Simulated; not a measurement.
# Bands by layer and vacuum level of the (110) face of zinc-blende GaP (18-atom slab), part 2 of 2

Wanted: the bands by layer, the work function or ionisation potential, and valence spectra of the (110) face of zinc-blende GaP (18-atom slab).

DFT, PBEsol, plane-wave PAW, scalar-relativistic; PAW set soft_1.

So far, gap on the k-mesh (eV): step 2 (relaxation) 0.970.

### 3. Bands by layer

The main run: bands along the zone's path, each state's share in the top and middle regions, the DOS and the planar potential.

input.yaml reads:

```yaml
crystal:
  lattice:
    - [3.8544390642, 0.0, 0.0]
    - [0.0, 5.451, 0.0]
    - [0.0, 0.0, 29.717756257]
  atoms:
    - { symbol: P, position: [0.5, 0.2781321378, 0.7655355507] }
    - { symbol: Ga, position: [0.0, 0.0713302946, 0.7442707468] }
    - { symbol: Ga, position: [0.5, 0.4977507679, 0.6966806269] }
    - { symbol: P, position: [0.0, 0.7472914682, 0.6935933947] }
    - { symbol: Ga, position: [0.0, 0.0027557752, 0.6288586319] }
    - { symbol: P, position: [0.5, 0.25363803, 0.6300697026] }
    - { symbol: Ga, position: [0.5, 0.5, 0.564850775] }
    - { symbol: P, position: [0.0, 0.75, 0.564850775] }
    - { symbol: Ga, position: [0.0, 0.0, 0.5] }
    - { symbol: P, position: [0.5, 0.25, 0.5] }
    - { symbol: Ga, position: [0.5, 0.5, 0.435149225] }
    - { symbol: P, position: [0.0, 0.75, 0.435149225] }
    - { symbol: Ga, position: [0.0, 0.0027557752, 0.3711413681] }
    - { symbol: P, position: [0.5, 0.25363803, 0.3699302974] }
    - { symbol: Ga, position: [0.5, 0.4977507679, 0.3033193731] }
    - { symbol: P, position: [0.0, 0.7472914682, 0.3064066053] }
    - { symbol: Ga, position: [0.0, 0.0713302946, 0.2557292532] }
    - { symbol: P, position: [0.5, 0.2781321378, 0.2344644493] }
kpoints:
  mp_grid: { grid: [8, 6, 1] }
scf:
  occupations: { method: fermi_dirac, width: 0.02 }
  n_extra_bands: 21
hamiltonian:
  xc: pbesol
  pseudopotentials: { kind: paw, paw: { folder: soft_1 }, xc_functional: pbe }
output:
  forces: true
  write_potential: true
  volumetric_format: []
  dos:
    projected:
      site_lists:
        layer_1: [1, 0]
        layer_2: [3, 2]
        layer_3: [5, 4]
        middle: [8, 9]
        other_layers: [6, 7, 10, 11, 12, 13, 14, 15, 16, 17]
    de: 0.05
    e_range: [-30, 12]
    method: { smearing: { sigma: 0.12, scheme: gaussian } }
  eigenstates:
    kpoints:
      - [0.5, 0.0, 0.0]
      - [0.45, 0.0, 0.0]
      - [0.4, 0.0, 0.0]
      - [0.35, 0.0, 0.0]
      - [0.3, 0.0, 0.0]
      - [0.25, 0.0, 0.0]
      # [... 28 more points ...]
      - [0.5, 0.125, 0.0]
      - [0.5, 0.0625, 0.0]
    e_range: [-8.0, 6.0]
    unfold:
      supercell_matrix: [[1, 0, 0], [0, 1, 0], [0, 0, 1]]
      layers:
        axis: 3
        edges: [0.099865, 0.338168, 0.396295, 0.603705, 0.66183, 0.900133]
```

Launch:

```bash
$ dft run input.yaml --threads 4 --pin off --max-ram 11264MiB --backend cpu --events-out ev --progress --plain --runs-dir out
```

Numbers of over 12 decimals in the logs are rounded to 6 here.

What it wrote:

```text
[...]
Crystal: 18 atoms, lattice volume = 624.386 Å³
Basis set: ecut = 420 eV, 12205 PW (Γ), exchange–correlation on 54×80×400 points (8 copies of the dense FFT grid, shifted against one another)
Bands: 102, of which v1, the nominal top of the filled ones, is band 81 counted from 1 (80 counted from 0)
Symmetry: 4 space group operations
[...]
k-points: 20 of 48 (time reversal used)
[...]
SCF iter   1: F=—  HF=-40356.781786 eV  |F-HF|=—  |Δ(HF+E_count)|=         —  Δρ=3.53e-2  dr2=9.13e0  ethr=3.10e-3  ⟨swp⟩=8.8  Hψ=9942  notcnv=0  defer=19
[...]
SCF iter  10: F=-40354.216045 eV  HF=-40354.216045 eV  |F-HF|=1.06e-7  |Δ(HF+E_count)|=   1.35e-7  Δρ=3.45e-6  dr2=7.39e-8  ethr=6.17e-11  ⟨swp⟩=20.2  Hψ=21598  notcnv=0
SCF 1 converged in 10 iterations: F = -40354.216045 eV  dr2 = 7.39e-8
[...]
NSCF: frozen V_eff on 36 k-points
[...]
SCF converged after 10 iterations
Free energy (F): -40354.216045 eV
[...]
Internal energy: -40354.216045 eV  (E = F + TS)
E sigma→0 (E₀):  -40354.216045 eV
Fermi energy:    2.328356 eV
[...]
--- Forces (eV/Å), atoms counted from 1 ---
  atom   1  P      0.00000000     0.00506907     0.00318147
  atom   2  Ga    -0.00000000    -0.00544441    -0.00544402
  atom   3  Ga     0.00000000    -0.00318691    -0.01323079
  atom   4  P      0.00000000     0.00503360     0.00993884
  atom   5  Ga     0.00000000    -0.00409468    -0.00142460
  atom   6  P      0.00000000    -0.00529376     0.01572677
  atom   7  Ga     0.00000000     0.00644999     0.03002721
  atom   8  P      0.00000000    -0.00320560    -0.10740520
  atom   9  Ga     0.00000000    -0.01011595     0.00000000
  atom  10  P      0.00000000     0.01945121     0.00000000
  atom  11  Ga     0.00000000     0.00644999    -0.03002721
  atom  12  P      0.00000000    -0.00320560     0.10740520
  atom  13  Ga     0.00000000    -0.00409468     0.00142460
  atom  14  P      0.00000000    -0.00529376    -0.01572677
  atom  15  Ga     0.00000000    -0.00318691     0.01323079
  atom  16  P      0.00000000     0.00503360    -0.00993884
  atom  17  Ga    -0.00000000    -0.00544441     0.00544402
  atom  18  P      0.00000000     0.00506907    -0.00318147
  max |Σ_I F_I| component: 1.01e-5 eV/Å
--- Band table (eV; the first three rows and the last of 20) ---
  k-point 0: bands = [... 77 lower, 1.5928, 1.6876, 1.7419, 1.8428, 3.4424, 3.5857, 3.6069, 3.9247, ... 17 higher]
  k-point 1: bands = [... 77 lower, 1.4382, 1.5008, 1.5350, 1.6148, 3.4388, 3.6499, 3.9811, 4.0080, ... 17 higher]
  k-point 2: bands = [... 77 lower, 0.9934, 1.0101, 1.2356, 1.2639, 3.4199, 3.6448, 3.7974, 3.8719, ... 17 higher]
  k-point 19: bands = [... 77 lower, 0.5584, 0.6487, 1.0404, 1.1785, 3.2543, 3.6992, 3.9656, 4.7236, ... 17 higher]
```

Elapsed: 2.6 min, on 4 threads of Arm Neoverse V2, shared host; peak memory 2.8 GiB.

Numbers from this step:

```
free energy                                                         : -40354.2160 eV
Fermi energy                                                        : 2.328 eV
gap on the k-mesh                                                   : 0.9716 eV
zero of energy                                                      : valence-band maximum
share of occupied states in no projected shell                      : 0.0028 of the occupied states in the window
ionisation potential, upper face                                    : 5.314 eV
upper vacuum level less the lowest empty level (Kohn–Sham affinity) : 4.342 eV
ionisation potential, lower face                                    : 5.314 eV
```

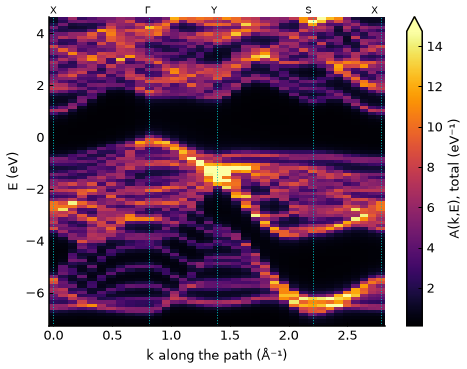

A(k,E), total over k along the path and E. Zero: valence-band maximum.

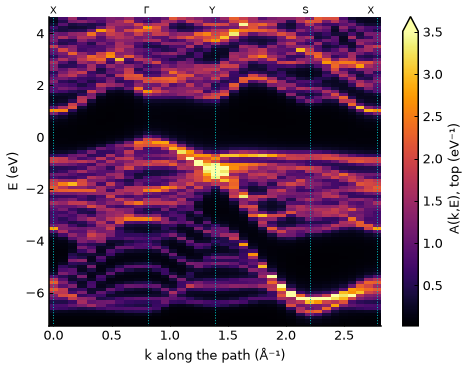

A(k,E), top over k along the path and E. Zero: valence-band maximum.

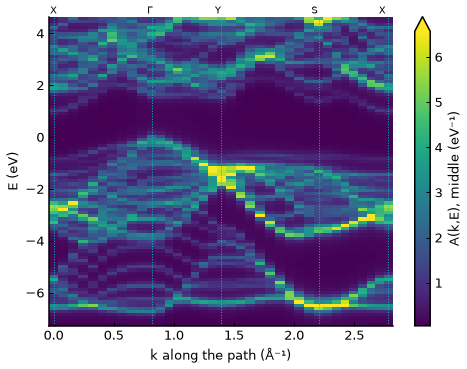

A(k,E), middle over k along the path and E. Zero: valence-band maximum.

Peaks of A(k,E) at the labelled points: for each region the eleven nearest the zero at most, each over 6 % of that point's highest, and the highest may be left out; weight and spread sum the levels within three half widths or 0.3 eV, so near peaks share levels. Peaks of the spectral function, the first 40 of 132 rows:

| point | weight on | E (eV) | A (1/eV) | weight near the peak | rms spread of levels (eV) |
| --- | --- | --- | --- | --- | --- |
| X | total | -2.51 | 10.47 | 5 | 0.109 |
| X | total | -2.01 | 7.473 | 3 | 0.096 |
| X | total | -1.87 | 6.818 | 4 | 0.148 |
| X | total | -1.71 | 5.896 | 4 | 0.21 |
| X | total | -1.43 | 4.91 | 2 | 0.134 |
| X | total | -0.99 | 5.13 | 2 | 0.08 |
| X | total | -0.83 | 5.075 | 2 | 0.08 |
| X | total | 1.01 | 6.823 | 2 | 0.037 |
| X | total | 1.93 | 8.131 | 4 | 0.14 |
| X | total | 2.17 | 6.224 | 4 | 0.167 |
| X | total | 2.33 | 5.778 | 2 | 0.081 |
| X | top | -1.99 | 2.261 | 1.357 | 0.144 |
| X | top | -1.87 | 2.509 | 1.357 | 0.144 |
| X | top | -1.71 | 1.989 | 1.262 | 0.183 |
| X | top | -1.43 | 1.091 | 0.542 | 0.129 |
| X | top | -0.99 | 2.159 | 0.829 | 0.08 |
| X | top | -0.83 | 1.957 | 0.829 | 0.08 |
| X | top | 1.01 | 2.643 | 0.79 | 0.036 |
| X | top | 1.81 | 0.945 | 0.354 | 0.089 |
| X | top | 1.97 | 1 | 0.648 | 0.16 |
| X | top | 2.17 | 1.506 | 0.636 | 0.141 |
| X | top | 2.31 | 1.045 | 0.447 | 0.076 |
| X | middle | -2.89 | 4.617 | 2.663 | 0.124 |
| X | middle | -2.73 | 6.147 | 3.434 | 0.161 |
| X | middle | -2.53 | 4.5 | 2.481 | 0.102 |
| X | middle | -2.09 | 1.685 | 0.492 | 0.069 |
| X | middle | -1.71 | 1.211 | 0.928 | 0.233 |
| X | middle | -1.43 | 2.057 | 0.674 | 0.123 |
| X | middle | -0.83 | 0.676 | 0.19 | 0.073 |
| X | middle | 0.99 | 1.078 | 0.288 | 0.034 |
| X | middle | 1.95 | 4.298 | 1.661 | 0.1 |
| X | middle | 2.33 | 2.901 | 0.731 | 0.06 |
| X | middle | 2.67 | 1.562 | 0.784 | 0.115 |
| Γ | total | -2.57 | 8.178 | 3 | 0.085 |
| Γ | total | -2.43 | 6.417 | 3 | 0.085 |
| Γ | total | -2.07 | 9.717 | 3 | 0.062 |
| Γ | total | -1.63 | 4.902 | 1 | 0 |
| Γ | total | -1.05 | 8.114 | 3 | 0.077 |
| Γ | total | -0.65 | 5.34 | 2 | 0.133 |
| Γ | total | -0.23 | 9.547 | 5 | 0.112 |

The DOS has structure finer than the step of the table below, so its rows give means over 2 eV, whole bins alone (the curve runs from -16.6 to 4.36 eV). Peaks (eV: height): total -14.4: 261; P 3p -6.3: 7.34, -2.5: 9.43, -2.0: 9.55, -0.7: 8.56; Ga 4p -2.5: 4.53, -2.0: 4.17, 2.9: 3.86, 4.1: 5.29; P 3s -14.6: 1.62, -9.7: 6.30, -6.2: 0.905, 2.9: 1.55; Ga 4s -10.3: 1.67, -6.3: 6.49, 2.9: 3.39.

Table of DOS by E, zero at the valence-band maximum; means over each step; values in states/eV/cell:

| E (eV) | total | P 3p | Ga 4p | P 3s | Ga 4s | Ga 3d |
| --- | --- | --- | --- | --- | --- | --- |
| -14 | 45.0 | 0.126 | 0.0585 | 0.216 | 0.0163 | 44.5 |
| -12 | 1.95 | 0.0846 | 0.387 | 0.875 | 0.551 | 0.0391 |
| -10 | 7.05 | 0.232 | 1.83 | 3.84 | 0.899 | 0.216 |
| -8 | 0.00861 | 4.9e-4 | 0.00239 | 0.00496 | 5.2e-4 | 0 |
| -6 | 6.41 | 2.82 | 0.644 | 0.485 | 2.39 | 0.0247 |
| -4 | 5.81 | 3.17 | 1.51 | 0.418 | 0.649 | 0.0276 |
| -2 | 11.7 | 7.77 | 3.24 | 0.244 | 0.323 | 0.0532 |
| 0 | 3.09 | 2.46 | 0.470 | 0.0884 | 0.0298 | 0.0182 |
| 2 | 6.84 | 1.63 | 2.39 | 0.736 | 1.42 | 0.0122 |

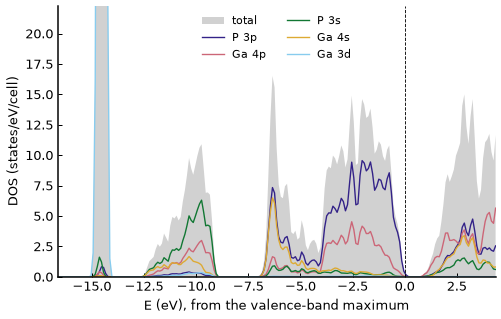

DOS against E. The peaks of deep states run off the scale.

Simulated valence spectra by photon energy, shown to 13 eV, since a deeper line would dwarf them at some energies; the 100 % can be that line's tail at the edge; this run's widths, added to any smearing of the DOS itself: Gaussian 0.45 eV, Lorentzian 0.1 eV plus 0.05 an eV of depth. Table of intensity by binding energy, zero at the valence-band maximum; values in % of the maximum within 13 eV:

| binding energy (eV) | 21.2 eV | 150 eV | 1486.7 eV | 5950 eV |
| --- | --- | --- | --- | --- |
| 0 | 13.8 | 3.94 | 5.38 | 4.41 |
| 2 | 96.4 | 17.8 | 34.0 | 38.5 |
| 4 | 31.4 | 8.23 | 19.3 | 30.1 |
| 6 | 35.3 | 12.4 | 37.5 | 84.0 |
| 8 | 2.81 | 6.95 | 9.84 | 10.6 |
| 10 | 21.6 | 24.3 | 61.2 | 99.8 |
| 12 | - | 41.1 | 50.1 | 41.4 |

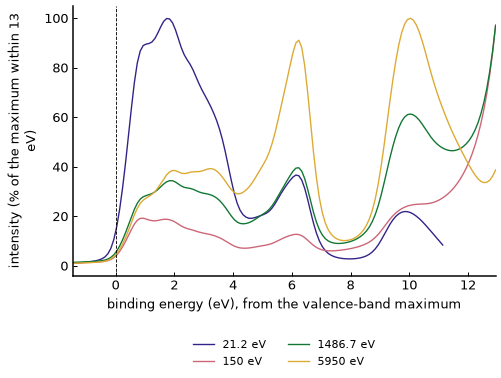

Intensity, plotted against binding energy.

Maxima picked by a test of local sharpness, so broad peaks and shoulders can be missing; peaks within 0.45 eV of a curve's cut are left out. Valence peaks, by row:

| photon energy (eV) | binding energy (eV) | height (% of the maximum within 13 eV) | main shell | its share (%) |
| --- | --- | --- | --- | --- |
| 21.2 | 9.864 | 21.95 | Ga 4p | 61.42 |
| 21.2 | 6.164 | 36.74 | P 3p | 79.51 |
| 21.2 | 1.764 | 100 | P 3p | 74.16 |
| 150 | 14.51 | 1180 | Ga 3d | 99.93 |
| 150 | 6.164 | 12.75 | P 3p | 41.54 |
| 150 | 1.714 | 18.83 | P 3p | 77.42 |
| 150 | 0.9144 | 19.28 | P 3p | 80.01 |
| 1487 | 14.51 | 1130 | Ga 3d | 99.66 |
| 1487 | 10.01 | 61.33 | P 3s | 54.5 |
| 1487 | 6.214 | 39.75 | Ga 4s | 52.86 |
| 1487 | 1.864 | 34.43 | P 3p | 51.55 |
| 5950 | 14.51 | 381 | Ga 3d | 98.08 |
| 5950 | 10.01 | 100 | P 3s | 65.04 |
| 5950 | 6.214 | 91.28 | Ga 4s | 79.29 |
| 5950 | 3.214 | 39.26 | Ga 4s | 35.04 |
| 5950 | 1.964 | 38.55 | Ga 4p | 35.67 |

The planar mean, electrostatic potential oscillates, so the rows of the table below give means over windows of 1.93 Å about each position, cut where the curve ends. Its maxima inside the range that stand out by 2 % of the span (Å: eV): 7.7: 1.04, 10.1: 0.117, 12.0: -0.108, 14.0: -0.0704, 15.8: -0.0704, 17.7: -0.108, 19.6: 0.117, 22.0: 1.04. Its minima: 7.0: -3.53, 9.4: -3.01, 10.7: -2.59, 12.8: -2.52, 15.0: -2.52, 16.9: -2.52, 19.0: -2.59, 20.4: -3.01, 22.7: -3.53.

From the valence-band maximum. The planar mean, electrostatic potential by z; means over each step:

| z (Å) | planar mean, electrostatic potential (eV) |
| --- | --- |
| 0.96 | 5.31 |
| 2.90 | 5.31 |
| 4.83 | 5.16 |
| 6.76 | -0.148 |
| 8.69 | -1.84 |
| 10.62 | -1.65 |
| 12.55 | -1.69 |
| 14.48 | -1.68 |
| 16.41 | -1.69 |
| 18.34 | -1.66 |
| 20.27 | -1.89 |
| 22.20 | -1.30 |
| 24.13 | 4.00 |
| 26.06 | 5.31 |
| 27.99 | 5.31 |

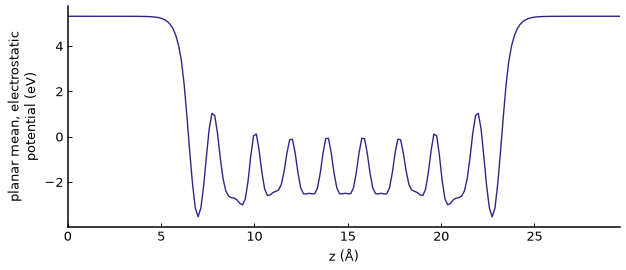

Planar mean, electrostatic potential, plotted against z.

The intensity has structure finer than the step of the table below, so its rows give means over 2 eV, whole bins alone (the curve runs from -16.6 to 1.46 eV). Peaks (eV: height): P K-beta -1.7: 100.0; P K-beta, E along x -6.0: 41.9, -1.9: 98.9; P K-beta, E along y -1.6: 99.0; P K-beta, E along z -1.6: 103; P L2,3 -9.9: 100.0.

Shapes are the site's partial DOS without matrix elements, which overweights lines from ligand s bands. Intensity against emission energy less the core level's binding energy, zero at the valence-band maximum; means over each step; 7 of 10 lines; values in % of the unpolarised maximum:

| emission energy less the core level's binding energy (eV) | P K-beta | P K-beta, E along x | P K-beta, E along y | P K-beta, E along z | P L2,3 | Ga K-beta valence | Ga K-beta valence, E along x |
| --- | --- | --- | --- | --- | --- | --- | --- |
| -14 | 1.60 | 1.64 | 1.60 | 1.57 | 6.02 | 8.62 | 9.04 |
| -12 | 2.09 | 2.10 | 2.05 | 2.11 | 26.6 | 24.2 | 25.5 |
| -10 | 3.75 | 3.84 | 3.71 | 3.72 | 80.3 | 43.6 | 46.5 |
| -8 | 6.67 | 7.24 | 6.89 | 5.87 | 11.7 | 26.3 | 28.5 |
| -6 | 32.1 | 35.0 | 32.6 | 28.8 | 13.0 | 33.0 | 34.0 |
| -4 | 46.7 | 48.4 | 46.3 | 45.3 | 11.3 | 65.4 | 66.3 |
| -2 | 92.9 | 91.1 | 91.3 | 96.2 | 7.32 | 92.6 | 94.8 |
| 0 | 37.7 | 30.4 | 39.3 | 43.3 | 2.46 | 39.0 | 42.8 |

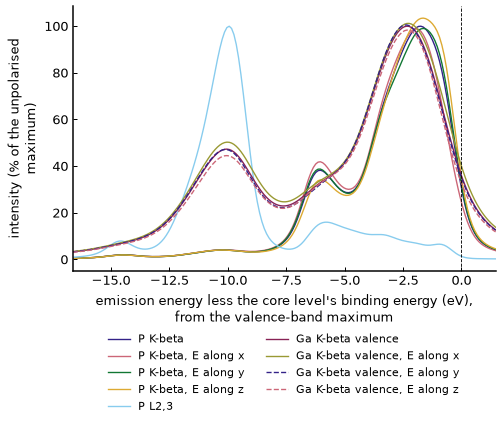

Intensity, plotted against emission energy less the core level's binding energy.

Sums over each group's atoms; left-over states aren't shared out by site. Site centres, by row:

| group | element | shell | occupied states | centre of occupied part (eV) | centre up to the window's top (eV) |
| --- | --- | --- | --- | --- | --- |
| layer 1 | Ga | 4s | 1.149 | -6.552 | -3.355 |
| layer 1 | Ga | 4p | 1.594 | -4.718 | -1.003 |
| layer 1 | Ga | 3d | 9.99 | -14.58 | -14.57 |
| layer 1 | P | 3s | 1.499 | -8.306 | -7.051 |
| layer 1 | P | 3p | 3.65 | -2.393 | -1.129 |
| layer 2 | P | 3s | 1.339 | -9.501 | -6.982 |
| layer 2 | P | 3p | 3.719 | -3.259 | -2.207 |
| layer 2 | Ga | 4s | 1.057 | -7.022 | -3.468 |
| layer 2 | Ga | 4p | 1.871 | -4.936 | -2.087 |
| layer 2 | Ga | 3d | 9.989 | -14.39 | -14.38 |
| layer 3 | P | 3s | 1.342 | -9.423 | -6.801 |
| layer 3 | P | 3p | 3.716 | -3.168 | -2.106 |
| layer 3 | Ga | 4s | 1.061 | -7.08 | -3.542 |
| layer 3 | Ga | 4p | 1.868 | -4.968 | -2.088 |
| layer 3 | Ga | 3d | 9.988 | -14.44 | -14.44 |
| middle | Ga | 4s | 1.061 | -7.09 | -3.592 |
| middle | Ga | 4p | 1.862 | -4.947 | -2.026 |
| middle | Ga | 3d | 9.989 | -14.43 | -14.42 |
| middle | P | 3s | 1.331 | -9.523 | -6.859 |
| middle | P | 3p | 3.713 | -3.223 | -2.181 |
| other layers | Ga | 4s | 5.388 | -6.96 | -3.52 |
| other layers | Ga | 4p | 9.057 | -4.909 | -1.815 |
| other layers | Ga | 3d | 49.94 | -14.45 | -14.44 |
| other layers | P | 3s | 6.837 | -9.24 | -6.892 |
| other layers | P | 3p | 18.51 | -3.062 | -1.963 |

Window up to 4.4 eV. Shell moments, by row:

| element | shell | occupied states an atom | centre of occupied part (eV) | rms width of occupied part (eV) | centre up to the window's top (eV) | rms width up to the window's top (eV) |
| --- | --- | --- | --- | --- | --- | --- |
| Ga | 4s | 1.08 | -6.946 | 2.843 | -3.506 | 5.254 |
| Ga | 4p | 1.806 | -4.904 | 3.672 | -1.798 | 4.872 |
| Ga | 3d | 9.989 | -14.45 | 0.7049 | -14.45 | 0.7987 |
| P | 3s | 1.372 | -9.205 | 2.847 | -6.906 | 5.43 |
| P | 3p | 3.7 | -3.04 | 2.298 | -1.932 | 3.165 |

The spectra weight each projected shell by its atomic cross section (Dirac–Hartree–Slater) and angular factor, for unpolarised light with the analyser at 45° from the beam. Broadening, on top of any smearing of the DOS itself: a Gaussian of 0.45 eV and a Lorentzian of 0.1 eV plus 0.05 times the binding energy (full widths), Fermi edge at 77 K. Each atom is damped by exp[−depth/(λ cos θ)], θ = 60° from the normal, λ from the universal curve. Curves are cut 10 eV under the photon energy, above any shell that the free atom's threshold puts out of reach, or at the lower edge of the window: 11.2 eV at 21.2 eV, 16.7 eV at 150 eV, 16.7 eV at 1486.7 eV and 16.7 eV at 5950 eV. Dipole terms alone, which is rough above 3 keV; no background, satellites or final-state effects.

How the area divides among the shells (%):

| shell | 21.2 eV | 150 eV | 1486.7 eV | 5950 eV |
| --- | --- | --- | --- | --- |
| Ga 4s | 0.4 | 0.3 | 3.2 | 19.8 |
| Ga 4p | 27.1 | 0.2 | 2.1 | 5.7 |
| Ga 3d | 0.0 | 95.5 | 86.1 | 52.3 |
| P 3s | 4.0 | 1.1 | 5.2 | 18.4 |
| P 3p | 68.4 | 2.9 | 3.4 | 3.8 |

Cross sections used, in Mb an electron:

| shell | 21.2 eV | 150 eV | 1486.7 eV | 5950 eV |
| --- | --- | --- | --- | --- |
| Ga 4s | 0.0091 | 0.022 | 5.8e-4 | 3.3e-5 |
| Ga 4p | 0.35 | 0.0076 | 2.1e-4 | 5.0e-6 |
| Ga 3d | - | 0.57 | 0.0015 | 7.6e-6 |
| P 3s | 0.075 | 0.054 | 7.5e-4 | 2.4e-5 |
| P 3p | 0.40 | 0.052 | 1.6e-4 | 1.5e-6 |

Regions along c: top from 19.7 to 26.7 Å, middle from 11.8 to 17.9 Å.

The largest force component on a free atom is 0.016 eV/Å, so the atoms are at rest for these settings too.

### 4. What came out

- ionisation potential: 5.31 eV
- electron affinity (Kohn–Sham): 4.34 eV

**Reading.** The valence top of the (110) face of zinc-blende GaP (18-atom slab) lies 5.31 eV below the vacuum and the lowest empty level 4.34 eV. Only the strongest levels a point were stored, too few to count surface states. At 21.2 eV the valence spectrum has its highest listed peaks within 10.8 eV at 1.8 eV (P 3p) and 6.2 eV (P 3p). At 1486.7 eV the valence spectrum has its highest listed peaks within 13 eV at 1.9 eV (P 3p), 6.2 eV (Ga 4s) and 10.0 eV (P 3s), and the deeper Ga 3d line at 14.5 eV is higher still (without the spin–orbit splitting that a measurement shows). The shell named is the one with most of the intensity, cross sections included, not always the one with most states there. In the main run, from 1486.7 eV towards hard X-rays the Ga 4s share grows by 17 points, as its cross section falls more slowly with photon energy than those of the shells it gains on. Semilocal functionals put filled localised shells such as Ga 3d too near the top of the filled states. The affinity uses the Kohn–Sham gap, which is too small, so the true affinity is lower and the true ionisation potential usually higher.

[Logs are printed without paths, hosts, clocks, repeated set-up lines and the standing remarks that a program may print on its own settings, such as how far it seeks lower states.]

[Hosts, paths, dates, database ids (printed as entryN), source tags and the programs' standing remarks are cut or masked in the printed files.]

[Maps of the electrostatic potential energy from the program leave out the sawtooth potential of an applied field or a dipole correction, so their vacuum need not be flat; work functions include it.]
